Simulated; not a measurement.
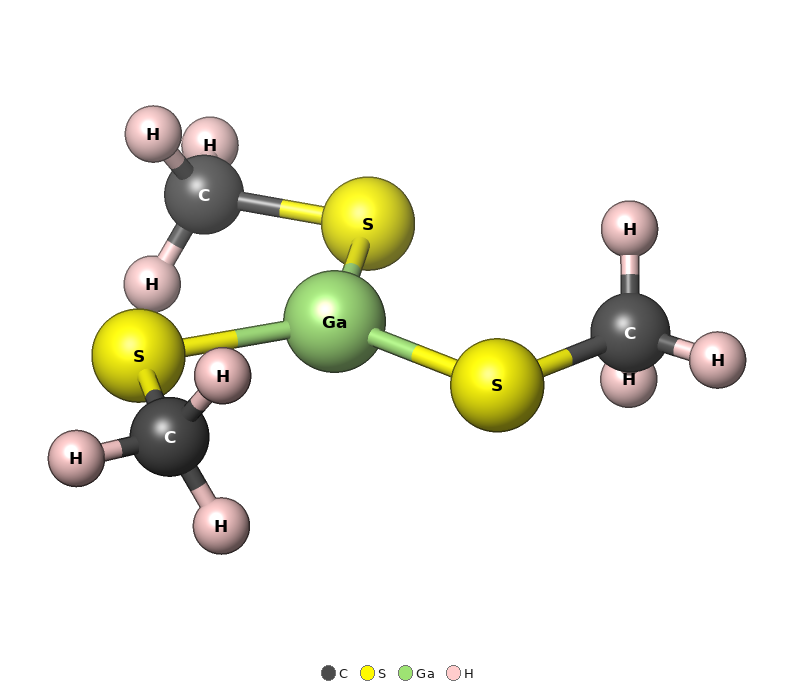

The structure as it stands in the input.

Input:

```yaml
crystal:
  periodic: [false, false, false]
  atoms:
    - {symbol: C, position_ang: [1.816153, -0.219448, 2.497251]}
    - {symbol: S, position_ang: [1.978171, -0.601336, 0.724812]}
    - {symbol: Ga, position_ang: [0.000070, 0.001940, 0.000296]}
    - {symbol: S, position_ang: [-0.495023, -0.199625, -2.124847]}
    - {symbol: C, position_ang: [1.058456, -0.897382, -2.767655]}
    - {symbol: S, position_ang: [-1.481608, 0.806185, 1.400128]}
    - {symbol: C, position_ang: [-2.874739, 1.116034, 0.270297]}
    - {symbol: H, position_ang: [1.019712, -0.803510, 2.955722]}
    - {symbol: H, position_ang: [2.764714, -0.489412, 2.960715]}
    - {symbol: H, position_ang: [1.634003, 0.842092, 2.657260]}
    - {symbol: H, position_ang: [1.278503, -1.859903, -2.308478]}
    - {symbol: H, position_ang: [1.892353, -0.214880, -2.610997]}
    - {symbol: H, position_ang: [0.914715, -1.040810, -3.838285]}
    - {symbol: H, position_ang: [-3.681589, 1.525389, 0.877627]}
    - {symbol: H, position_ang: [-2.607149, 1.840838, -0.496985]}
    - {symbol: H, position_ang: [-3.216731, 0.193827, -0.196852]}
basis:
  gaussian: {orbitals: "6-31G*"}
hamiltonian: {xc: {name: r2SCAN}}
md: {timestep: 1 fs, n_steps: 30, ensemble: nvt_langevin, temperature: 700, initial_velocities: maxwell_boltzmann, friction: 0.01, seed: 398}
```

Command:

```sh
dft run in.yaml --threads 2 --pin off --events-out ev --progress --plain --max-ram 32768MiB --backend cpu
```

What the program printed (its end):

```
mean field -88130.71414334 eV, -3238.7440076243 hartree, gradient 1.9e-5 eV, S^2 0.000000; 1 other end points of the search recorded, 0 dependent functions left out
the calculation of the forces begins
reference -88130.71415567 eV, -3238.7440080774 hartree; 53, 53 occupied and 102, 102 virtual orbitals, 1927 factors
md step    30: t =    30.00 fs  T =   317.9 K  F+E_penalty+E_count = -88130.71414334 eV  E_kin = 0.657474 eV  (33 SCF iters)
Total energy: -88130.71415567 eV, -3238.7440080774 hartree
Atom 0 at     1.845610    -0.043635     2.516466 Å, force     1.446394    -1.369127    -0.842210 eV/Å
Atom 1 at     1.955015    -0.528295     0.685745 Å, force     0.383701    -0.439910     1.204744 eV/Å
Atom 2 at    -0.038296    -0.073898     0.060143 Å, force    -1.053721     0.594307    -0.807863 eV/Å
Atom 3 at    -0.540396    -0.118354    -2.181574 Å, force     0.822242    -0.596502     0.503663 eV/Å
Atom 4 at     0.928899    -1.094463    -2.895216 Å, force     0.750461     0.331218     4.411740 eV/Å
Atom 5 at    -1.442915     0.813120     1.579109 Å, force    -0.898220     0.067438    -1.713222 eV/Å
Atom 6 at    -2.895257     1.103165     0.332918 Å, force    -0.011029    -1.770560    -0.701185 eV/Å
Atom 7 at     0.940079    -0.138465     3.074420 Å, force    -1.127606     0.064891    -0.205710 eV/Å
Atom 8 at     2.586333    -0.627557     3.062177 Å, force     0.103454    -0.602089    -0.183394 eV/Å
Atom 9 at     2.277428     0.908538     2.515654 Å, force     0.056583     1.996808     0.273283 eV/Å
Atom 10 at     1.086163    -2.057632    -2.341178 Å, force    -0.144302     0.870946    -0.040596 eV/Å
Atom 11 at     1.865880    -0.515409    -2.859716 Å, force    -0.392339    -0.040046    -0.110188 eV/Å
Atom 12 at     0.690574    -1.398916    -3.825617 Å, force    -1.014380    -0.554303    -3.631422 eV/Å
Atom 13 at    -3.653969     1.712333     0.791294 Å, force    -0.402505     0.085060     0.847147 eV/Å
Atom 14 at    -2.638132     1.689581    -0.571339 Å, force     0.551971    -0.500285     0.335947 eV/Å
Atom 15 at    -3.365942     0.080960     0.006855 Å, force     0.929296     1.862154     0.659267 eV/Å
Dipole moment:     0.068639    -0.085512     0.067097 e Å
```

The calculation finished and met its thresholds.

Run time: the run behind this (16 atoms in its input) took 4.1 min (wall time) on 2 threads of AMD EPYC 7R13. The host was shared, and the program was a development build.
